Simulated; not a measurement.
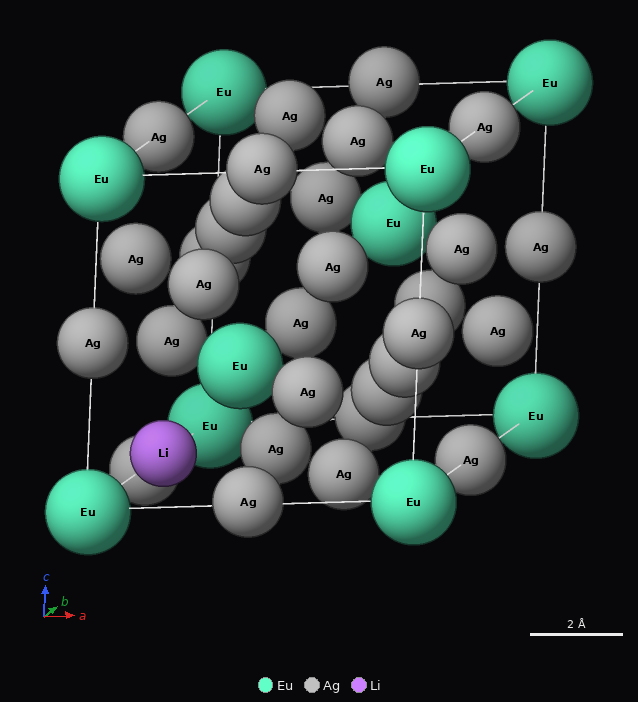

**Figure 1.** The input geometry (spheres-only view of the cell of the calculation, seen slightly off an axis). An atom can appear more than once, as a periodic image.

Geometry relaxation of LiEu3Ag15 (part 1 of 4)

The run: geometry relaxation of LiEu3Ag15 (defect cell, 19 atoms in the cell). Method and program: DFT PBE, scalar-relativistic, plane waves, PAW, spin-polarised.

It belongs to a series of runs on one base structure; here: Li_i, charge +0, atoms relaxed at the host's cell. Figures and captions count atoms from 1; the log counts them from 0 in places.

What the program printed
```
Eu: projections on atomic orbitals take those of the free atom [Kr 4d10] 4f7 5s2 5p6 5d0 6s2, of charge +0.00 (hamiltonian.pseudopotentials.projection_atoms); the dataset's partial waves leave at most 1.0e-3 of an orbital's norm unspanned inside its sphere
Engine: dft, x86_64-unknown-linux-gnu
Pseudopotentials: kind: paw
Pseudopotential: Eu, paw, valence charge 17, recommended cutoff 420 eV (normal), Eu.paw
Pseudopotential: Ag, paw, valence charge 19, recommended cutoff 420 eV (normal), Ag.paw
Pseudopotential: Li, paw, valence charge 3, recommended cutoff 420 eV (normal), Li.paw
Functional definition: PBE
  parameter kappa = 0.804
  parameter beta = 0.06672455060314922
  exchange = pbe_x(kappa = kappa, mu = beta*pi^2/3)
  correlation = pbe_c(beta = beta)
Crystal: 19 atoms, lattice volume = 392.858 Å³
Basis set: ecut = 420 eV, 7731 PW (Γ), exchange–correlation on 100×100×100 points (8 copies of the dense FFT grid, shifted against one another)
Bands: 217, of which v1, the nominal top of the filled ones, is band 170 counted from 1 (169 counted from 0)
Symmetry: 1 space group operations
Space group: P1 (ITA 1), of the structure as read, at distance tolerance 7.3e-5 Å
Magnetic group: BNS 1.1 (UNI 1), of the structure as read, at distance tolerance 7.3e-5 Å
k-points: 14 of 27 (time reversal used)
Non-local potential: Eu, projectors of the file, l = 0: 3, l = 1: 2, l = 2: 2, l = 3: 3
Non-local potential: Ag, projectors of the file, l = 0: 3, l = 1: 2, l = 2: 2, l = 3: 1
Non-local potential: Li, projectors of the file, l = 0: 3, l = 1: 2, l = 2: 1
PAW form: soft (Blöchl's): semilocal exchange-correlation on the pseudo side does not see the compensation charge
PAW one-centre angular grid: Eu, 590 points (default); XC on 64 Gauss nodes
PAW one-centre angular grid: Ag, 590 points (default); XC on 64 Gauss nodes
PAW one-centre angular grid: Li, 110 points (default); XC on 64 Gauss nodes
Initial density: superposition of atomic densities (chi_scale 0.1, normalization cell, long waves kept (reshape's long-wave potential 0.03 eV rms))
Starting moments: Σ|m| = 22.59 μB on 3 of 19 sites
Initial wavefunctions: pseudopotential atomic-orbital guess
Functional: x = pbe(κ = 0.804, μ = 0.2195149727645171), c = pbe(β = 0.06672455060314922)
SCF iter   1: F=—  HF=-140368.266589 eV  |F-HF|=—  |Δ(HF+E_count)|=         —  Δρ=1.77e-1 (↑1.77e-1 ↓1.18e-1)  dr2=1.38e2  dr2_m=6.05e1  M=21.409 μB ∫|m|=21.970 μB  β_m=0.30  ethr=3.10e-3  ⟨swp⟩=5.6  Hψ=19128  notcnv=0  defer=164
preconditioner: auto → Kerker (q_TF=auto, 2.662 Å⁻¹)  [metal: Δε(μ)=0.006 eV  Ē_g=8.051 eV  σ=0.050 eV  W_gap=0.07  n_scr=122 (ndim 8)  ℏωp=27.2 eV  f_vac=0.002  D(μ)=27.13/eV (n_scr^D=292)]
spin=Collinear: Kerker preconditioning applied to the charge; magnetization (m = ρ↑ − ρ↓) channel mixes plain (no charge-response kernel on spin).
SCF iter   2: F=—  HF=-140385.442222 eV  |F-HF|=—  |Δ(HF+E_count)|=    1.72e1  Δρ=2.70e-1 (↑2.70e-1 ↓1.08e-1)  dr2=5.06e2  dr2_m=5.54e1  M=17.380 μB ∫|m|=17.510 μB  β_m=0.30  ethr=3.10e-3  ⟨swp⟩=3.8  Hψ=10958  notcnv=0  defer=872
SCF iter   3: F=—  HF=-140365.495752 eV  |F-HF|=—  |Δ(HF+E_count)|=    1.99e1  Δρ=1.34e-1 (↑1.34e-1 ↓1.16e-1)  dr2=2.30e2  dr2_m=1.44e1  M=17.776 μB ∫|m|=18.297 μB  β_m=0.30  ethr=3.10e-3  ⟨swp⟩=3.0  Hψ=10788  notcnv=0  defer=885
SCF iter   4: F=—  HF=-140365.912184 eV  |F-HF|=—  |Δ(HF+E_count)|=   4.16e-1  Δρ=1.40e-1 (↑1.40e-1 ↓1.06e-1)  dr2=2.45e2  dr2_m=7.46e0  M=18.016 μB ∫|m|=18.112 μB  β_m=0.30  ethr=3.10e-3  ⟨swp⟩=4.5  Hψ=11328  notcnv=0  defer=878
SCF iter   5: F=—  HF=-140362.569395 eV  |F-HF|=—  |Δ(HF+E_count)|=    3.34e0  Δρ=2.13e-1 (↑2.13e-1 ↓1.09e-1)  dr2=4.50e2  dr2_m=2.51e1  M=13.811 μB ∫|m|=13.901 μB  β_m=0.30  ethr=3.10e-3  ⟨swp⟩=3.9  Hψ=11260  notcnv=0  defer=894
SCF iter   6: F=—  HF=-140361.871922 eV  |F-HF|=—  |Δ(HF+E_count)|=   6.97e-1  Δρ=1.75e-1 (↑1.75e-1 ↓6.95e-2)  dr2=2.95e2  dr2_m=1.26e1  M=15.408 μB ∫|m|=15.481 μB  β_m=0.30  ethr=3.10e-3  ⟨swp⟩=2.8  Hψ=9056  notcnv=0  defer=891
SCF iter   7: F=—  HF=-140369.428725 eV  |F-HF|=—  |Δ(HF+E_count)|=    7.56e0  Δρ=3.33e-1 (↑3.33e-1 ↓1.08e-1)  dr2=7.31e2  dr2_m=8.99e1  M=11.518 μB ∫|m|=11.623 μB  β_m=0.30  ethr=3.10e-3  ⟨swp⟩=3.6  Hψ=12403  notcnv=0  defer=851
SCF iter   8: F=—  HF=-140360.649447 eV  |F-HF|=—  |Δ(HF+E_count)|=    8.78e0  Δρ=1.45e-1 (↑1.45e-1 ↓1.12e-1)  dr2=6.21e0  dr2_m=5.98e1  M=21.987 μB ∫|m|=22.046 μB  β_m=1.00  ethr=3.10e-3  ⟨swp⟩=3.1  Hψ=11299  notcnv=0  defer=916
SCF iter   9: F=—  HF=-140355.505403 eV  |F-HF|=—  |Δ(HF+E_count)|=    5.14e0  Δρ=3.62e-2 (↑3.62e-2 ↓1.11e-2)  dr2=3.43e0  dr2_m=1.84e0  M=22.408 μB ∫|m|=22.478 μB  β_m=1.00  ethr=1.83e-3  ⟨swp⟩=2.7  Hψ=12134  notcnv=0  defer=897
SCF iter  10: F=—  HF=-140358.945449 eV  |F-HF|=—  |Δ(HF+E_count)|=    3.44e0  Δρ=2.15e-2 (↑2.15e-2 ↓3.51e-3)  dr2=2.09e0  dr2_m=3.47e-1  M=22.327 μB ∫|m|=22.395 μB  β_m=0.30  ethr=1.01e-3  ⟨swp⟩=4.8  Hψ=12736  notcnv=0  defer=883
Mixer restart at iter 10: flushing history
spin-set hold released at iteration 10 (site moments contracting): the magnetisation degrees of freedom join the quasi-Newton model from the next iteration; the mixer history was flushed
SCF iter  11: F=—  HF=-140361.478667 eV  |F-HF|=—  |Δ(HF+E_count)|=    2.53e0  Δρ=6.92e-3 (↑6.92e-3 ↓3.64e-3)  dr2=3.94e-1  dr2_m=2.82e-2  M=22.102 μB ∫|m|=22.161 μB  β_m=0.49  ethr=6.18e-4  ⟨swp⟩=4.5  Hψ=12479  notcnv=0  defer=883
SCF iter  12: F=—  HF=-140364.014950 eV  |F-HF|=—  |Δ(HF+E_count)|=    2.54e0  Δρ=1.20e-2 (↑1.20e-2 ↓3.08e-3)  dr2=8.04e-1  dr2_m=1.02e-1  M=22.189 μB ∫|m|=22.256 μB  β_m=0.44  ethr=1.16e-4  ⟨swp⟩=5.8  Hψ=15087  notcnv=0  defer=912
SCF iter  13: F=—  HF=-140364.047724 eV  |F-HF|=—  |Δ(HF+E_count)|=   3.28e-2  Δρ=3.54e-3 (↑3.54e-3 ↓2.15e-3)  dr2=2.12e-2  dr2_m=2.67e-2  M=21.896 μB ∫|m|=21.959 μB  β_m=0.54  ethr=1.16e-4  ⟨swp⟩=4.7  Hψ=12015  notcnv=0  defer=896
SCF iter  14: F=—  HF=-140364.060276 eV  |F-HF|=—  |Δ(HF+E_count)|=   1.26e-2  Δρ=2.21e-3 (↑2.21e-3 ↓9.52e-4)  dr2=1.66e-2  dr2_m=7.45e-3  M=21.898 μB ∫|m|=21.963 μB  β_m=0.70  ethr=6.26e-6  ⟨swp⟩=3.5  Hψ=9778  notcnv=0  defer=905
SCF iter  15: F=—  HF=-140364.067700 eV  |F-HF|=—  |Δ(HF+E_count)|=   7.42e-3  Δρ=3.55e-3 (↑3.55e-3 ↓2.15e-4)  dr2=5.57e-2  dr2_m=1.16e-2  M=21.851 μB ∫|m|=21.916 μB  β_m=0.70  ethr=4.89e-6  ⟨swp⟩=3.9  Hψ=9993  notcnv=0  defer=893
SCF iter  16: F=—  HF=-140364.065859 eV  |F-HF|=—  |Δ(HF+E_count)|=   1.84e-3  Δρ=3.88e-3 (↑3.88e-3 ↓1.82e-4)  dr2=7.06e-2  dr2_m=1.38e-2  M=21.812 μB ∫|m|=21.878 μB  β_m=0.47  ethr=4.89e-6  ⟨swp⟩=4.0  Hψ=9622  notcnv=0  defer=893
SCF iter  17: F=—  HF=-140364.062851 eV  |F-HF|=—  |Δ(HF+E_count)|=   3.01e-3  Δρ=8.62e-4 (↑8.62e-4 ↓1.55e-4)  dr2=4.28e-3  dr2_m=5.79e-4  M=21.827 μB ∫|m|=21.892 μB  β_m=0.55  ethr=4.89e-6  ⟨swp⟩=3.2  Hψ=8615  notcnv=0  defer=889
SCF iter  18: F=—  HF=-140364.062657 eV  |F-HF|=—  |Δ(HF+E_count)|=   1.94e-4  Δρ=7.45e-4 (↑7.45e-4 ↓1.07e-4)  dr2=2.02e-3  dr2_m=5.83e-4  M=21.860 μB ∫|m|=21.925 μB  β_m=0.61  ethr=1.26e-6  ⟨swp⟩=2.9  Hψ=8976  notcnv=0  defer=889
SCF iter  19: F=—  HF=-140364.062555 eV  |F-HF|=—  |Δ(HF+E_count)|=   1.02e-4  Δρ=3.48e-4 (↑3.48e-4 ↓6.57e-5)  dr2=6.46e-4  dr2_m=1.18e-4  M=21.850 μB ∫|m|=21.916 μB  β_m=0.80  ethr=5.96e-7  ⟨swp⟩=1.8  Hψ=5894  notcnv=0  defer=885
SCF iter  20: F=—  HF=-140364.062498 eV  |F-HF|=—  |Δ(HF+E_count)|=   5.68e-5  Δρ=1.39e-4 (↑1.39e-4 ↓2.04e-5)  dr2=1.21e-4  dr2_m=1.63e-5  M=21.836 μB ∫|m|=21.902 μB  β_m=0.75  ethr=1.91e-7  ⟨swp⟩=2.0  Hψ=8141  notcnv=0  defer=885
SCF iter  21: F=-140364.062473 eV  HF=-140364.062491 eV  |F-HF|=1.79e-5  |Δ(HF+E_count)|=   7.32e-6  Δρ=5.59e-5 (↑5.59e-5 ↓9.52e-6)  dr2=1.98e-5  dr2_m=2.57e-6  M=21.836 μB ∫|m|=21.902 μB  ethr=6.64e-9  ⟨swp⟩=11.1  Hψ=28538  notcnv=0
SCF 1 converged in 21 iterations: F = -140364.062473 eV  dr2 = 1.98e-5
  greatest PAW one-centre occupation: 1.000 electrons in one spin orbital (limit 2), on the Ag atom at site 12 (counted from 0), in its partial waves of l = 0
relax step   1: F+E_penalty+E_count = -140364.06247328 eV  Δ(F+E_penalty+E_count) = +0.000e0 eV  max|allowed force component| = 2.403e0 eV/Å  Δτ_max = 0.0000 Å  (21 SCF iters, dr2 threshold 2.25e-5 eV, accepted)
Initial density: handed on by an earlier stage of this run
Starting moments: Σ|m| = 22.59 μB on 3 of 19 sites; this step starts from the density that it was given
Initial wavefunctions: those handed on with the density
iter 1 solved again at ethr=4.14e-4 eV; its pass at ethr=3.10e-3 eV (dr2=1.40e0 eV) is discarded
SCF iter   1: F=—  HF=-140356.164275 eV  |F-HF|=—  |Δ(HF+E_count)|=         —  Δρ=7.06e-2 (↑7.06e-2 ↓5.29e-2)  dr2=1.41e0  dr2_m=1.37e1  M=21.882 μB ∫|m|=21.957 μB  β_m=0.30  ethr=4.14e-4  ⟨swp⟩=1.0  Hψ=21489  notcnv=0  defer=860
preconditioner: auto → Kerker (q_TF=auto, 2.662 Å⁻¹)  [metal: Δε(μ)=0.008 eV  Ē_g=9.447 eV  σ=0.050 eV  W_gap=0.08  n_scr=122 (ndim 8)  ℏωp=27.2 eV  f_vac=0.004  D(μ)=13.75/eV (n_scr^D=92)]
spin=Collinear: Kerker preconditioning applied to the charge; magnetization (m = ρ↑ − ρ↓) channel mixes plain (no charge-response kernel on spin).
SCF iter   2: F=—  HF=-140360.218293 eV  |F-HF|=—  |Δ(HF+E_count)|=    4.05e0  Δρ=4.93e-2 (↑4.93e-2 ↓3.87e-2)  dr2=5.93e-1  dr2_m=6.96e0  M=21.779 μB ∫|m|=21.856 μB  β_m=0.65  ethr=4.14e-4  ⟨swp⟩=3.3  Hψ=13829  notcnv=0  defer=864
SCF iter   3: F=—  HF=-140364.971723 eV  |F-HF|=—  |Δ(HF+E_count)|=    4.75e0  Δρ=4.44e-2 (↑4.44e-2 ↓3.95e-3)  dr2=9.30e0  dr2_m=1.82e0  M=21.122 μB ∫|m|=21.194 μB  β_m=0.47  ethr=1.75e-4  ⟨swp⟩=4.1  Hψ=16727  notcnv=0  defer=851
SCF iter   4: F=—  HF=-140364.828917 eV  |F-HF|=—  |Δ(HF+E_count)|=   1.43e-1  Δρ=1.14e-2 (↑1.14e-2 ↓3.52e-3)  dr2=5.07e-1  dr2_m=1.37e-1  M=21.788 μB ∫|m|=21.875 μB  β_m=0.38  ethr=1.75e-4  ⟨swp⟩=3.8  Hψ=12713  notcnv=0  defer=885
SCF iter   5: F=—  HF=-140364.773300 eV  |F-HF|=—  |Δ(HF+E_count)|=   5.56e-2  Δρ=8.49e-3 (↑8.49e-3 ↓2.09e-3)  dr2=3.27e-1  dr2_m=7.20e-2  M=21.578 μB ∫|m|=21.669 μB  β_m=0.55  ethr=1.50e-4  ⟨swp⟩=4.2  Hψ=10174  notcnv=0  defer=870
SCF iter   6: F=—  HF=-140364.770810 eV  |F-HF|=—  |Δ(HF+E_count)|=   2.49e-3  Δρ=7.03e-3 (↑7.03e-3 ↓8.54e-4)  dr2=2.13e-1  dr2_m=4.66e-2  M=21.706 μB ∫|m|=21.793 μB  β_m=0.51  ethr=9.65e-5  ⟨swp⟩=3.5  Hψ=10684  notcnv=0  defer=878
SCF iter   7: F=—  HF=-140364.758684 eV  |F-HF|=—  |Δ(HF+E_count)|=   1.21e-2  Δρ=4.97e-3 (↑4.97e-3 ↓4.04e-4)  dr2=1.08e-1  dr2_m=2.27e-2  M=21.702 μB ∫|m|=21.788 μB  β_m=0.43  ethr=6.30e-5  ⟨swp⟩=4.5  Hψ=9939  notcnv=0  defer=891
SCF iter   8: F=—  HF=-140364.751105 eV  |F-HF|=—  |Δ(HF+E_count)|=   7.58e-3  Δρ=2.93e-3 (↑2.93e-3 ↓2.52e-4)  dr2=4.75e-2  dr2_m=7.56e-3  M=21.643 μB ∫|m|=21.730 μB  β_m=0.46  ethr=3.19e-5  ⟨swp⟩=4.2  Hψ=6220  notcnv=0  defer=895
SCF iter   9: F=—  HF=-140364.745773 eV  |F-HF|=—  |Δ(HF+E_count)|=   5.33e-3  Δρ=5.21e-4 (↑5.21e-4 ↓1.43e-4)  dr2=3.10e-3  dr2_m=2.22e-4  M=21.607 μB ∫|m|=21.694 μB  β_m=0.48  ethr=1.40e-5  ⟨swp⟩=3.6  Hψ=9243  notcnv=0  defer=871
SCF iter  10: F=—  HF=-140364.745654 eV  |F-HF|=—  |Δ(HF+E_count)|=   1.19e-4  Δρ=2.38e-4 (↑2.38e-4 ↓8.31e-5)  dr2=8.44e-4  dr2_m=4.36e-5  M=21.611 μB ∫|m|=21.698 μB  β_m=0.66  ethr=9.15e-7  ⟨swp⟩=2.1  Hψ=6352  notcnv=0  defer=871
SCF iter  11: F=—  HF=-140364.745614 eV  |F-HF|=—  |Δ(HF+E_count)|=   4.06e-5  Δρ=2.77e-4 (↑2.77e-4 ↓3.46e-5)  dr2=3.95e-4  dr2_m=5.88e-5  M=21.599 μB ∫|m|=21.686 μB  β_m=0.70  ethr=2.49e-7  ⟨swp⟩=2.0  Hψ=8370  notcnv=0  defer=871
SCF iter  12: F=—  HF=-140364.745595 eV  |F-HF|=—  |Δ(HF+E_count)|=   1.86e-5  Δρ=1.90e-4 (↑1.90e-4 ↓1.79e-5)  dr2=1.68e-4  dr2_m=3.50e-5  M=21.609 μB ∫|m|=21.696 μB  β_m=0.67  ethr=1.17e-7  ⟨swp⟩=2.0  Hψ=8463  notcnv=0  defer=871
SCF iter  13: F=-140364.745556 eV  HF=-140364.745587 eV  |F-HF|=3.10e-5  |Δ(HF+E_count)|=   7.74e-6  Δρ=8.54e-5 (↑8.54e-5 ↓1.02e-5)  dr2=3.44e-5  dr2_m=6.95e-6  M=21.608 μB ∫|m|=21.695 μB  ethr=2.95e-8  ⟨swp⟩=10.1  Hψ=25353  notcnv=0
SCF 2 converged in 13 iterations: F = -140364.745556 eV  dr2 = 3.44e-5
[... from here on the iterations of each SCF are left out, up to the last one ...]
relax step   2: F+E_penalty+E_count = -140364.74555629 eV  Δ(F+E_penalty+E_count) = -6.831e-1 eV  max|allowed force component| = 1.625e0 eV/Å  Δτ_max = 0.1949 Å  (13 SCF iters, dr2 threshold 1.00e-4 eV, accepted)
[... from here on the SCF iterations and repeated set-up lines of each step are left out, up to the last step ...]
SCF 3 converged in 13 iterations: F = -140365.159121 eV  dr2 = 3.47e-5
relax step   3: F+E_penalty+E_count = -140365.15912121 eV  Δ(F+E_penalty+E_count) = -4.136e-1 eV  max|allowed force component| = 9.046e-1 eV/Å  Δτ_max = 0.1949 Å  (13 SCF iters, dr2 threshold 1.00e-4 eV, accepted)
SCF 4 converged in 14 iterations: F = -140365.423088 eV  dr2 = 9.82e-5
relax step   4: F+E_penalty+E_count = -140365.42308787 eV  Δ(F+E_penalty+E_count) = -2.640e-1 eV  max|allowed force component| = 3.507e-1 eV/Å  Δτ_max = 0.1987 Å  (14 SCF iters, dr2 threshold 1.00e-4 eV, accepted)
SCF 5 converged in 11 iterations: F = -140365.534985 eV  dr2 = 6.43e-6
relax step   5: F+E_penalty+E_count = -140365.53498453 eV  Δ(F+E_penalty+E_count) = -1.119e-1 eV  max|allowed force component| = 1.258e-1 eV/Å  Δτ_max = 0.2000 Å  (11 SCF iters, dr2 threshold 1.85e-5 eV, accepted)
SCF 6 converged in 13 iterations: F = -140365.553624 eV  dr2 = 1.97e-7
relax step   6: F+E_penalty+E_count = -140365.55362396 eV  Δ(F+E_penalty+E_count) = -1.864e-2 eV  max|allowed force component| = 1.191e-2 eV/Å  Δτ_max = 0.1225 Å  (13 SCF iters, dr2 threshold 2.03e-6 eV, accepted)
SCF 7 converged in 3 iterations: F = -140365.553624 eV  dr2 = 2.30e-8
relax step   7: F+E_penalty+E_count = -140365.55362411 eV  Δ(F+E_penalty+E_count) = -1.537e-7 eV  max|allowed force component| = 1.191e-2 eV/Å  Δτ_max = 0.0000 Å  (3 SCF iters, accepted)
SCF 8 converged in 10 iterations: F = -140365.553809 eV  dr2 = 2.38e-8
relax step   8: F+E_penalty+E_count = -140365.55380935 eV  Δ(F+E_penalty+E_count) = -1.852e-4 eV  max|allowed force component| = 5.668e-3 eV/Å  Δτ_max = 0.0163 Å  (10 SCF iters, accepted)
SCF 9 converged in 9 iterations: F = -140365.553838 eV  dr2 = 4.54e-8
relax step   9: F+E_penalty+E_count = -140365.55383759 eV  Δ(F+E_penalty+E_count) = -2.823e-5 eV  max|allowed force component| = 5.725e-3 eV/Å  Δτ_max = 0.0030 Å  (9 SCF iters, accepted)
SCF 10 converged in 10 iterations: F = -140365.553895 eV  dr2 = 2.67e-8
relax step  10: F+E_penalty+E_count = -140365.55389464 eV  Δ(F+E_penalty+E_count) = -5.705e-5 eV  max|allowed force component| = 5.884e-3 eV/Å  Δτ_max = 0.0069 Å  (10 SCF iters, accepted)
SCF 11 converged in 13 iterations: F = -140365.554152 eV  dr2 = 4.23e-8
relax step  11: F+E_penalty+E_count = -140365.55415174 eV  Δ(F+E_penalty+E_count) = -2.571e-4 eV  max|allowed force component| = 1.973e-2 eV/Å  Δτ_max = 0.0318 Å  (13 SCF iters, accepted)
SCF 12 converged in 17 iterations: F = -140365.554791 eV  dr2 = 4.73e-9
relax step  12: F+E_penalty+E_count = -140365.55479063 eV  Δ(F+E_penalty+E_count) = -6.389e-4 eV  max|allowed force component| = 9.634e-2 eV/Å  Δτ_max = 0.1953 Å  (17 SCF iters, accepted)
SCF 13 converged in 12 iterations: F = -140365.556515 eV  dr2 = 4.48e-6
relax step  13: F+E_penalty+E_count = -140365.55651470 eV  Δ(F+E_penalty+E_count) = -1.724e-3 eV  max|allowed force component| = 6.153e-2 eV/Å  Δτ_max = 0.0594 Å  (12 SCF iters, dr2 threshold 9.28e-6 eV, accepted)
SCF 14 converged in 13 iterations: F = -140365.559876 eV  dr2 = 1.08e-6
relax step  14: F+E_penalty+E_count = -140365.55987592 eV  Δ(F+E_penalty+E_count) = -3.361e-3 eV  max|allowed force component| = 5.309e-2 eV/Å  Δτ_max = 0.0573 Å  (13 SCF iters, dr2 threshold 1.54e-6 eV, accepted)
SCF 15 converged in 18 iterations: F = -140365.568941 eV  dr2 = 1.04e-6
relax step  15: F+E_penalty+E_count = -140365.56894067 eV  Δ(F+E_penalty+E_count) = -9.065e-3 eV  max|allowed force component| = 2.157e-2 eV/Å  Δτ_max = 0.1966 Å  (18 SCF iters, dr2 threshold 1.15e-6 eV, accepted)
iter 1 solved again at ethr=3.07e-10 eV; its pass at ethr=3.10e-3 eV (dr2=1.04e-6 eV) is discarded
SCF iter   1: F=—  HF=-140365.568941 eV  |F-HF|=—  |Δ(HF+E_count)|=         —  Δρ=2.20e-5 (↑2.20e-5 ↓1.50e-5)  dr2=1.04e-6  dr2_m=6.62e-7  M=21.527 μB ∫|m|=21.631 μB  β_m=0.30  ethr=3.07e-10  ⟨swp⟩=1.0  Hψ=14224  notcnv=0
preconditioner: auto → Kerker (q_TF=auto, 2.662 Å⁻¹)  [metal: Δε(μ)=0.001 eV  Ē_g=9.514 eV  σ=0.050 eV  W_gap=0.02  n_scr=122 (ndim 8)  ℏωp=27.2 eV  f_vac=0.000  D(μ)=11.42/eV (n_scr^D=80)]
spin=Collinear: Kerker preconditioning applied to the charge; magnetization (m = ρ↑ − ρ↓) channel mixes plain (no charge-response kernel on spin).
SCF iter   2: F=—  HF=-140365.568941 eV  |F-HF|=—  |Δ(HF+E_count)|=   1.66e-8  Δρ=1.10e-5 (↑1.10e-5 ↓1.08e-5)  dr2=4.65e-7  dr2_m=1.83e-7  M=21.527 μB ∫|m|=21.631 μB  β_m=0.42  ethr=3.07e-10  ⟨swp⟩=2.0  Hψ=6983  notcnv=0
SCF iter   3: F=—  HF=-140365.568941 eV  |F-HF|=—  |Δ(HF+E_count)|=   1.02e-7  Δρ=2.21e-5 (↑2.21e-5 ↓6.18e-6)  dr2=1.51e-6  dr2_m=5.38e-7  M=21.527 μB ∫|m|=21.630 μB  β_m=0.42  ethr=1.37e-10  ⟨swp⟩=2.0  Hψ=8108  notcnv=0  recentre
SCF iter   4: F=—  HF=-140365.568941 eV  |F-HF|=—  |Δ(HF+E_count)|=   4.45e-8  Δρ=5.31e-6 (↑5.31e-6 ↓9.66e-7)  dr2=1.25e-7  dr2_m=2.54e-8  M=21.527 μB ∫|m|=21.630 μB  β_m=0.40  ethr=1.37e-10  ⟨swp⟩=2.0  Hψ=8186  notcnv=0
SCF iter   5: F=-140365.568941 eV  HF=-140365.568941 eV  |F-HF|=3.42e-8  |Δ(HF+E_count)|=   4.92e-9  Δρ=2.45e-6 (↑2.45e-6 ↓8.14e-7)  dr2=4.54e-8  dr2_m=6.01e-9  M=21.527 μB ∫|m|=21.631 μB  ethr=2.95e-11  ⟨swp⟩=4.5  Hψ=16424  notcnv=0
SCF 16 converged in 5 iterations: F = -140365.568941 eV  dr2 = 4.54e-8
relax step  16: F+E_penalty+E_count = -140365.56894102 eV  Δ(F+E_penalty+E_count) = -3.486e-7 eV  max|allowed force component| = 2.171e-2 eV/Å  Δτ_max = 0.0000 Å  (5 SCF iters, accepted)
```

The PBE relaxation behind this (19 atoms in its input) took 7.6 min (wall time) on 8 threads of Intel Xeon 6975P-C (Granite Rapids), with a peak memory of 4.4 GiB. Launch command: `dft run input.yaml --threads 8 --pin off --max-ram 14336MiB --backend cpu --events-out ev --progress --plain --runs-dir out`. The machine was shared, so the time is rough. The program was a development build.
